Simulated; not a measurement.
# linear B chain: one chain at several levels of theory, part 2 of 3

Wanted: the relaxed geometry and the open channels of the linear B chain, by several methods.

DFT PBE, plane waves, PAW; relaxation of a chain's period (the session's first sound run).

So far. Step 2 (Relaxing the period, level PBE, cutoff 420 eV): The cell's length comes to 1.549 Å with no moment.

### Step 3. The perfect wire, level PBE, cutoff 420 eV

This step: DFT PBE, plane waves, PAW; channels and complex bands of a perfect chain.

At the relaxed period the Bloch states of the perfect chain are found at each energy: those that move forward count the open channels, and those that decay describe how a disturbance dies away inside the wire itself. An energy step of 0.035 eV is under the 0.039 eV that the program asks for its thermal average at 300 K.

input.yaml

```yaml
crystal:
  lattice:
    - [7.5, 0.0, 0.0]
    - [0.0, 7.5, 0.0]
    - [0.0, 0.0, 1.5490475458]
  atoms:
    - { symbol: B, position: [0.5, 0.5, 0.0] }
kpoints:
  mp_grid: { grid: [1, 1, 52] }
  band_path: { path: ["Γ", Z], npoints: 60 }
scf:
  occupations: { method: fermi_dirac, width: 0.05 }
hamiltonian:
  xc: pbe
output:
  transmission:
    e_range: [-2, 2]
    de: 0.035
    kmesh: [1, 1]
    reduced_basis: true
    leads: [[0, 0]]
  dos: { projected: true, e_range: [-6, 4] }
  write_potential: true
  write_density: true
  volumetric_format: npy
  elf: true
```

Launch:

```bash
$ dft run input.yaml --threads 4 --pin off --max-ram 8192MiB --backend cpu --events-out ev --progress --plain --runs-dir out
```

Numbers of over 12 decimals in the logs are rounded to 6 here.

What it wrote:

```text
[...]
Crystal: 1 atoms, lattice volume = 87.134 Å³
Basis set: ecut = 420 eV, 1725 PW (Γ)
Bands: 6, of which v1, the nominal top of the filled ones, is band 2 counted from 1 (1 counted from 0)
Symmetry: 16 space group operations
[...]
k-points: 27 of 52
[...]
SCF iter   1: F=—  HF=-154.235890 eV  |F-HF|=—  |Δ(HF+E_count)|=         —  Δρ=3.21e-3  dr2=5.28e-3  ethr=1.77e-3  ⟨swp⟩=5.7  Hψ=1424  notcnv=0
[...]
SCF iter   6: F=-154.238444 eV  HF=-154.238444 eV  |F-HF|=1.11e-11  |Δ(HF+E_count)|=   4.73e-9  Δρ=3.45e-8  dr2=1.62e-12  ethr=5.08e-11  ⟨swp⟩=4.0  Hψ=840  notcnv=0
SCF 1 converged in 6 iterations: F = -154.238444 eV  dr2 = 1.62e-12
[...]
NSCF: frozen V_eff on 61 k-points
transmission: 2 of 12 steps passed
transmission: 4 of 12 steps passed
[...]
transmission: 12 of 12 steps passed
WARN: The output density's exchange-correlation potential varies sharply where the density is thin. Do not read a vacuum level from v_tot or v_xc, or from such a field of the output density. On a cell that repeats whose density bears no net charge and no dipole along the vacuum's axis use v_es (v_loc + v_h of the components); under efield.dipole_correction with no amplitude use v_es + v_field, which holds any externa [...]
SCF converged after 6 iterations
Free energy (F): -154.238444 eV
[...]
Internal energy: -154.235212 eV  (E = F + TS)
E sigma→0 (E₀):  -154.236828 eV
Entropy (-TS):   -0.003232 eV (-3.232 meV/atom)
Fermi energy:    -4.521079 eV
[...]
--- Band table (eV; the first three rows and the last of 27) ---
[...]
--- Transmission ---
  basis      : 497 plane waves across, 2 finite elements along
  points     : 1, standing for a mesh of 1 x 1
  filling    : by the input's occupations and mesh, since the crystals that have channels conduct as metals do. If one of these is a semiconductor, that mesh has misplaced its level
  energies   : 115 from -2.000000 to 1.990000 eV about the Fermi level, 0.035000 eV apart; the leads are filled to 0.000000 eV, and channels, transmission and decay are at -0.005000 eV
  crystal 0  : B1, at the sites [0, 0], period 1.5490 Å: whole cells are its period
    offset         : up to 0.0000 Å between an atom of the period and one for which it stands
    filled         : 5.4 meV over the level at which it is neutral
    channels       : 2.000000e0 a spin
    conductance    : 2.7549e14 S/m² at 300 K; may be off by some 0.0 % by where its bands' edges are placed, 0.0 % from the distance to neutral
```

Elapsed: 4.7 s, on 4 threads of Arm Neoverse V1, shared host; peak memory 0.34 GiB; 14 s of CPU time.

Numbers from this step:

```
channels at the energy nearest the Fermi level, one spin : 2
conductance of the lead as this run defines it           : 2.000 G₀
band gap                                                 : 0 eV
```

Open channels of the lead, one spin against energy, zero at the Fermi level:

```
energy (eV)  open channels of the lead, one spin
     -0.985                                    0
     -0.810                                    2
     -0.600                                    2
     -0.390                                    2
     -0.215                                    2
     -0.005                                    2
      0.205                                    2
      0.415                                    2
      0.590                                    2
      0.800                                    2
      1.010                                    2
      1.185                                    2
      1.395                                    2
      1.605                                    2
      1.815                                    2
```

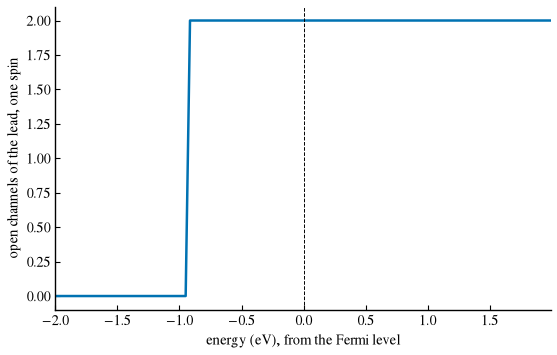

Open channels of the lead, one spin against energy.

The slowest values at each energy, most degenerate partners merged, listed up to 1.5 1/Å. Im kz of the slowest decaying states against energy, zero at the Fermi level:

```
energy (eV)  decay 1 (Å⁻¹)  decay 2 (Å⁻¹)  decay 3 (Å⁻¹)  decay 4 (Å⁻¹)
    -2.0000          0.293          0.537           1.35           1.50
    -1.7550          0.349          0.470           1.33           1.48
    -1.5100          0.393          0.394           1.30           1.45
    -1.2650          0.296          0.432           1.27           1.43
    -0.9850          0.106          0.468           1.24           1.41
    -0.7400          0.495           1.22           1.38           1.48
    -0.4950          0.519           1.19           1.36           1.46
    -0.2500          0.540           1.16           1.34           1.44
    -0.0050          0.558           1.13           1.31           1.41
     0.2400          0.574           1.10           1.29           1.39
     0.4850          0.587           1.07           1.26           1.37
     0.7650          0.601           1.04           1.23           1.34
     1.0100          0.611           1.00           1.21           1.32
     1.2550          0.620          0.971           1.18           1.29
     1.5000          0.627          0.936           1.15           1.27
     1.7450          0.633          0.900           1.12           1.24
```

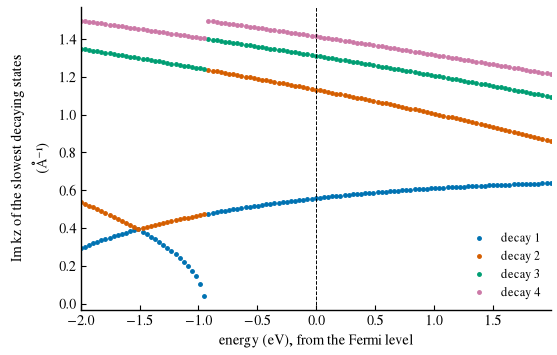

Im kz of the slowest decaying states against energy.

Electronic bands along the path, in eV, zero at the Fermi level:

```
point  band 1  band 2  band 3  band 4  band 5
    Γ   -8.12   -0.94   -0.94    4.70    6.55
    Z   -2.52    8.97   11.07   11.07   17.69
```

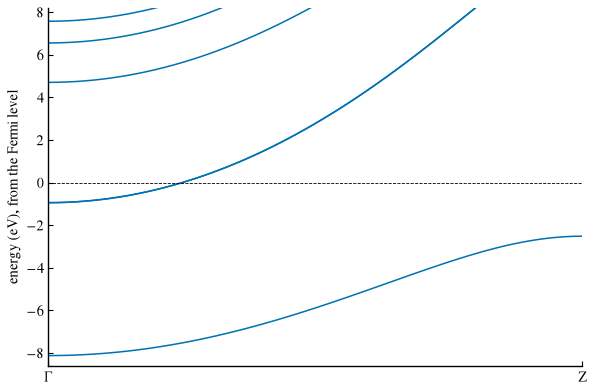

Electronic bands along the path.

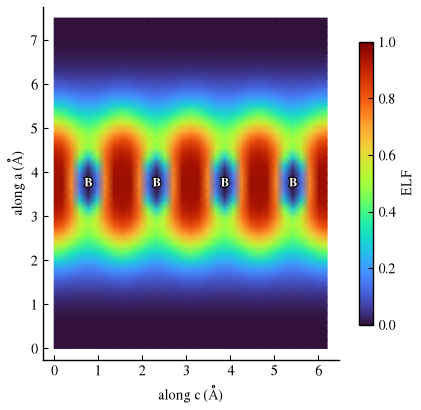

ELF in the ca plane at fractional y = 0.500, with atoms of B within 0.2 Å of it. It is the smooth field of the valence electrons, not physical close to the nuclei. The map starts off the cell's origin, so that atoms lie inside it.

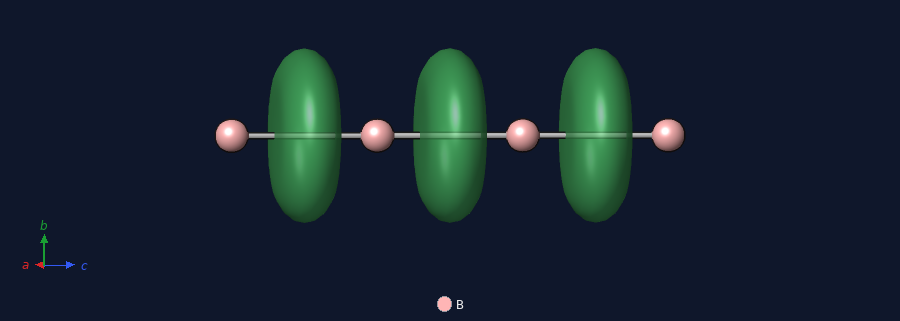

Surface of ELF = 0.85. 1×1×3 cells are drawn.

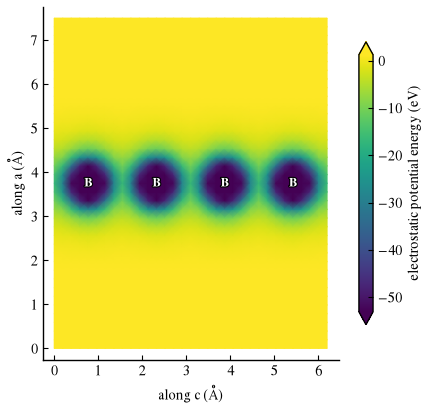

Electrostatic potential energy in the ca plane at fractional y = 0.500, with atoms of B within 0.2 Å of it. With pseudopotentials it is smooth inside the atoms' cores, unlike the true potential. The map starts off the cell's origin, so that atoms lie inside it.

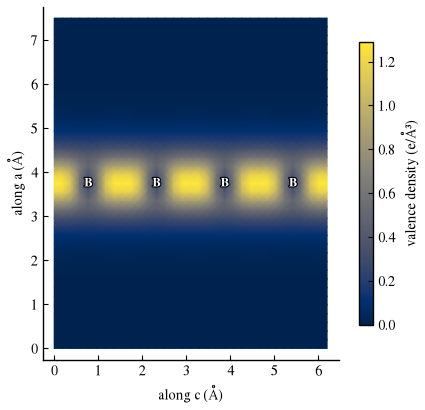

Valence density in the ca plane at fractional y = 0.500, with atoms of B within 0.2 Å of it. It is the smooth field of the valence electrons, not physical close to the nuclei. The map starts off the cell's origin, so that atoms lie inside it.

By hand: the program gives 2.7549 × 10^14 S/m² over the cell's cross-section of 56.25 Å² = 5.625 × 10^-19 m², so one cell conducts 1.550 × 10^-4 S. Divided by G0 = 2e²/h = 7.748 × 10^-5 S this is 2.00 G0, a resistance of 6.45 kΩ.

At the computed energy nearest the Fermi level there are 2 channels a spin, and the thermal average gives 2.00 G₀.

### Step 4. Relaxation of atoms and period

This step: DFT PBEsol, plane waves, PAW; relaxation of a chain's period.

The relaxation is repeated under another functional. PBEsol weakens PBE's gradient terms and usually lands between LDA and PBE.

input.yaml

```yaml
crystal:
  lattice:
    - [7.5, 0.0, 0.0]
    - [0.0, 7.5, 0.0]
    - [0.0, 0.0, 1.5624]
  atoms:
    - { symbol: B, position: [0.5, 0.5, 0.0], spin: 0.3 }
magnetization:
  spin_polarized: true
kpoints:
  mp_grid: { grid: [1, 1, 52] }
scf:
  occupations: { method: fermi_dirac, width: 0.05 }
hamiltonian:
  xc: pbesol
relax:
  cell: { fix: [a, b, alpha, beta, gamma] }
  max_steps: 60
```

What it wrote:

```text
[...]
Crystal: 1 atoms, lattice volume = 87.885 Å³
Basis set: ecut = 420 eV, 1733 PW (Γ), exchange–correlation on 108×108×24 points (8 copies of the dense FFT grid, shifted against one another)
Bands: 6, of which v1, the nominal top of the filled ones, is band 2 counted from 1 (1 counted from 0)
Symmetry: 16 space group operations
[...]
0.058455      -0.000000       0.000000
       -0.000000       0.058455       0.000000
        0.000000       0.000000       0.007264
  P = ⅓ Tr σ = 0.0414 GPa (0.414 kbar)
--- Relaxed structure (3 steps of the walk, 3 accepted, 1 SCFs on fresh bases) ---
[...]
cell:  # Å, volume = 87.1305 Å³
    - [7.5, 0.0, 0.0]
    - [0.0, 7.5, 0.0]
    - [0.0, 0.0, 1.548987]
  atoms:
    - { symbol: B, position: [0.5, 0.5, 0.0] }
[key lines of the parts left out:]
SCF converged after 4 iterations
Magnetization: 0.0000 μB (1.5000 up, 1.5000 down)
Free energy (F): -150.752156 eV
Fermi energy:    -4.558619 eV
```

The job ended after 2.8 s (4 threads; peak memory 0.32 GiB; 9.9 s of CPU time).

Relaxation path:

```
step  energy less that of the first step (eV)  largest force component (eV/Å)  pressure (GPa)  volume (Å³)
   1                                   0.0000                          0.0000           -0.33        87.89
   2                                  -0.0023                          0.0000           -0.10        87.41
   3                                  -0.0027                          0.0000            0.04        87.13
  4*                                  -0.0026                          0.0000            0.04        87.13
```

Relaxation steps marked * repeat the geometry before them on a plane-wave basis chosen anew for their cell, so energy and pressure can jump there.

```
cell as run  before  after  change
      c (Å)   1.562  1.549  -0.9 %
```

Final coordinates:

```cif
data_structure
_symmetry_space_group_name_H-M 'P 1'
_symmetry_Int_Tables_number 1
_cell_length_a 7.5000
_cell_length_b 7.5000
_cell_length_c 1.5490
_cell_angle_alpha 90.000
_cell_angle_beta 90.000
_cell_angle_gamma 90.000
_cell_volume 87.13
loop_
_atom_site_label
_atom_site_type_symbol
_atom_site_fract_x
_atom_site_fract_y
_atom_site_fract_z
_atom_site_occupancy
B1 B 0.50000 0.50000 0.00000 1
```

The cell's length comes to 1.549 Å, -0.0 % against the first run, with no moment.

The cell shrank by 0.9 % in its periodic edges.

### Step 5. The wire at its relaxed period, level PBEsol, cutoff 420 eV

This step: DFT PBEsol, plane waves, PAW; channels and complex bands of a perfect chain.

The channels are counted again under PBEsol, at the period that it gave.

input.yaml

```yaml
crystal:
  lattice:
    - [7.5, 0.0, 0.0]
    - [0.0, 7.5, 0.0]
    - [0.0, 0.0, 1.548987413]
  atoms:
    - { symbol: B, position: [0.5, 0.5, 0.0] }
kpoints:
  mp_grid: { grid: [1, 1, 52] }
  band_path: { path: ["Γ", Z], npoints: 60 }
scf:
  occupations: { method: fermi_dirac, width: 0.05 }
hamiltonian:
  xc: pbesol
output:
  transmission:
    e_range: [-2, 2]
    de: 0.035
    kmesh: [1, 1]
    reduced_basis: true
    leads: [[0, 0]]
  dos: { projected: true, e_range: [-6, 4] }
```

What it wrote:

```text
[...]
Crystal: 1 atoms, lattice volume = 87.131 Å³
Basis set: ecut = 420 eV, 1725 PW (Γ)
Bands: 6, of which v1, the nominal top of the filled ones, is band 2 counted from 1 (1 counted from 0)
Symmetry: 16 space group operations
[...]
k-points: 27 of 52
[...]
Fermi energy:    -4.558622 eV
[...]
--- Band table (eV; the first three rows and the last of 27) ---
[...]
--- Transmission ---
  basis      : 497 plane waves across, 2 finite elements along
  points     : 1, standing for a mesh of 1 x 1
[...]
crystal 0  : B1, at the sites [0, 0], period 1.5490 Å: whole cells are its period
[...]
filled         : 5.4 meV over the level at which it is neutral
    channels       : 2.000000e0 a spin
[...]
[key lines of the parts left out:]
SCF converged after 6 iterations
Free energy (F): -150.752156 eV
```

It took 4.4 s on 4 threads; peak memory 0.33 GiB.

At the computed energy nearest the Fermi level there are 2 channels a spin, and the thermal average gives 2.00 G₀.

### Step 6. The relaxed wire, cutoff 500 eV

This step: DFT r2SCAN, plane waves, PAW; relaxation of a chain's period.

The relaxation is repeated under another functional. r2SCAN also reads the kinetic-energy density; it often gives larger moments and wider gaps than PBE, at a higher cost. Against the first PBE run of this kind, the cutoff is 500 eV against 420.

input.yaml

```yaml
crystal:
  lattice:
    - [7.5, 0.0, 0.0]
    - [0.0, 7.5, 0.0]
    - [0.0, 0.0, 1.5624]
  atoms:
    - { symbol: B, position: [0.5, 0.5, 0.0], spin: 0.3 }
magnetization:
  spin_polarized: true
kpoints:
  mp_grid: { grid: [1, 1, 52] }
scf:
  occupations: { method: fermi_dirac, width: 0.05 }
hamiltonian:
  xc: r2scan
relax:
  cell: { fix: [a, b, alpha, beta, gamma] }
  max_steps: 60
```

What it wrote:

```text
[...]
Crystal: 1 atoms, lattice volume = 87.885 Å³
Basis set: ecut = 500 eV, 2197 PW (Γ), exchange–correlation on 240×240×48 points (64 copies of the dense FFT grid, shifted against one another)
Bands: 6, of which v1, the nominal top of the filled ones, is band 2 counted from 1 (1 counted from 0)
Symmetry: 16 space group operations
[...]
0.055722       0.000000       0.000000
        0.000000       0.055722       0.000000
        0.000000       0.000000       0.024610
  P = ⅓ Tr σ = 0.0454 GPa (0.454 kbar)
--- Relaxed structure (3 steps of the walk, 3 accepted, 1 SCFs on fresh bases) ---
[...]
cell:  # Å, volume = 86.8205 Å³
    - [7.5, 0.0, 0.0]
    - [0.0, 7.5, 0.0]
    - [0.0, 0.0, 1.543475]
  atoms:
    - { symbol: B, position: [0.5, 0.5, 0.0] }
[key lines of the parts left out:]
SCF converged after 4 iterations
Magnetization: 0.0000 μB (1.5000 up, 1.5000 down)
Free energy (F): -154.805699 eV
Fermi energy:    -4.594848 eV
```

Elapsed: 9.2 s, on 4 threads; peak memory 0.53 GiB.

The steps of the relaxation:

```
step  energy less that of the first step (eV)  largest force component (eV/Å)  pressure (GPa)  volume (Å³)
   1                                   0.0000                          0.0000           -0.49        87.89
   2                                  -0.0046                          0.0000           -0.15        87.20
   3                                  -0.0053                          0.0000            0.05        86.82
  4*                                  -0.0053                          0.0000            0.05        86.82
```

Relaxation steps marked * repeat the geometry before them on a plane-wave basis chosen anew for their cell, so energy and pressure can jump there.

```
cell as run  before  after  change
      c (Å)   1.562  1.543  -1.2 %
```

The relaxed structure:

```cif
data_structure
_symmetry_space_group_name_H-M 'P 1'
_symmetry_Int_Tables_number 1
_cell_length_a 7.5000
_cell_length_b 7.5000
_cell_length_c 1.5435
_cell_angle_alpha 90.000
_cell_angle_beta 90.000
_cell_angle_gamma 90.000
_cell_volume 86.82
loop_
_atom_site_label
_atom_site_type_symbol
_atom_site_fract_x
_atom_site_fract_y
_atom_site_fract_z
_atom_site_occupancy
B1 B 0.50000 0.50000 0.00000 1
```

The cell's length comes to 1.543 Å, -0.4 % against the first run, with no moment.

The cell shrank by 1.2 % in its periodic edges.

### Step 7. The wire at its relaxed period, level r2SCAN, cutoff 500 eV

This step: DFT r2SCAN, plane waves, PAW; channels and complex bands of a perfect chain.

The channels are counted again under r2SCAN, at the period that it gave. Its window is narrower, to save time.

input.yaml

```yaml
crystal:
  lattice:
    - [7.5, 0.0, 0.0]
    - [0.0, 7.5, 0.0]
    - [0.0, 0.0, 1.5434752869]
  atoms:
    - { symbol: B, position: [0.5, 0.5, 0.0] }
kpoints:
  mp_grid: { grid: [1, 1, 52] }
  band_path: { path: ["Γ", Z], npoints: 60 }
scf:
  occupations: { method: fermi_dirac, width: 0.05 }
hamiltonian:
  xc: r2scan
output:
  transmission:
    e_range: [-0.7, 0.7]
    de: 0.035
    kmesh: [1, 1]
    reduced_basis: true
    leads: [[0, 0]]
  dos: { projected: true, e_range: [-6, 4] }
```

What it wrote:

```text
[...]
Crystal: 1 atoms, lattice volume = 86.820 Å³
Basis set: ecut = 500 eV, 2197 PW (Γ), exchange–correlation on 240×240×48 points (64 copies of the dense FFT grid, shifted against one another)
Bands: 6, of which v1, the nominal top of the filled ones, is band 2 counted from 1 (1 counted from 0)
Symmetry: 16 space group operations
[...]
k-points: 27 of 52
[...]
Fermi energy:    -4.594744 eV
[...]
--- Band table (eV; the first three rows and the last of 27) ---
[...]
--- Transmission ---
  basis      : 593 plane waves across, 3 finite elements along
  points     : 1, standing for a mesh of 1 x 1
[...]
crystal 0  : B1, at the sites [0, 0], period 1.5435 Å: whole cells are its period
[...]
filled         : 5.5 meV over the level at which it is neutral
    channels       : 2.000000e0 a spin
[...]
[key lines of the parts left out:]
SCF converged after 6 iterations
Free energy (F): -154.805699 eV
```

Run time: 6.1 s. Hardware: 4 threads; peak memory 0.58 GiB; 20 s of CPU time.

The open channels of the lead, one spin stays at 2 for energy from -0.7 to 0.7 eV.

At the computed energy nearest the Fermi level there are 2 channels a spin, and the thermal average gives 2.00 G₀.

### Step 8. The relaxed wire

This step: DFT LDA, plane waves, PAW; relaxation of a chain's period.

The relaxation is repeated under another functional. LDA has no gradient terms and tends to overbind, so it marks the short end of the likely bond lengths.

input.yaml

```yaml
crystal:
  lattice:
    - [7.5, 0.0, 0.0]
    - [0.0, 7.5, 0.0]
    - [0.0, 0.0, 1.5624]
  atoms:
    - { symbol: B, position: [0.5, 0.5, 0.0], spin: 0.3 }
magnetization:
  spin_polarized: true
kpoints:
  mp_grid: { grid: [1, 1, 52] }
scf:
  occupations: { method: fermi_dirac, width: 0.05 }
hamiltonian:
  xc: lda
relax:
  cell: { fix: [a, b, alpha, beta, gamma] }
  max_steps: 60
```

What it wrote:

```text
[...]
Crystal: 1 atoms, lattice volume = 87.885 Å³
Basis set: ecut = 420 eV, 1733 PW (Γ)
Bands: 6, of which v1, the nominal top of the filled ones, is band 2 counted from 1 (1 counted from 0)
Symmetry: 16 space group operations
[...]
k-points: 27 of 52
[...]
Starting moments: Σ|m| = 0.3 μB on 1 of 1 site
[...]
0.057495       0.000000       0.000000
        0.000000       0.057495       0.000000
        0.000000       0.000000       0.029351
  P = ⅓ Tr σ = 0.0481 GPa (0.481 kbar)
--- Relaxed structure (3 steps of the walk, 3 accepted, 1 SCFs on fresh bases) ---
[...]
cell:  # Å, volume = 86.5557 Å³
    - [7.5, 0.0, 0.0]
    - [0.0, 7.5, 0.0]
    - [0.0, 0.0, 1.538769]
  atoms:
    - { symbol: B, position: [0.5, 0.5, 0.0] }
[key lines of the parts left out:]
SCF converged after 4 iterations
Magnetization: 0.0000 μB (1.5000 up, 1.5000 down)
Free energy (F): -147.734348 eV
Fermi energy:    -4.745825 eV
```

Wall time 2.4 s (4 threads); peak memory 0.3 GiB; 8.5 s of CPU time.

Step by step:

```
step  energy less that of the first step (eV)  largest force component (eV/Å)  pressure (GPa)  volume (Å³)
   1                                   0.0000                          0.0000           -0.61        87.89
   2                                  -0.0071                          0.0000           -0.21        87.06
   3                                  -0.0083                          0.0000            0.05        86.56
  4*                                  -0.0081                          0.0000            0.05        86.56
```

Relaxation steps marked * repeat the geometry before them on a plane-wave basis chosen anew for their cell, so energy and pressure can jump there.

```
cell as run  before  after  change
      c (Å)   1.562  1.539  -1.5 %
```

Final coordinates:

```
B
1.0
     7.50000    0.00000    0.00000
     0.00000    7.50000    0.00000
     0.00000    0.00000    1.53877
B
1
Direct
  0.50000 0.50000 0.00000
```

The cell's length comes to 1.539 Å, -0.7 % against the first run, with no moment.

The cell shrank by 1.5 % in its periodic edges.

(Part 2 of 3 ends here.)

[Logs are printed without paths, hosts, clocks, repeated set-up lines and the standing remarks that a program may print on its own settings, such as how far it seeks lower states.]

[Hosts, paths, dates, database ids (printed as entryN), source tags and the programs' standing remarks are cut or masked in the printed files.]
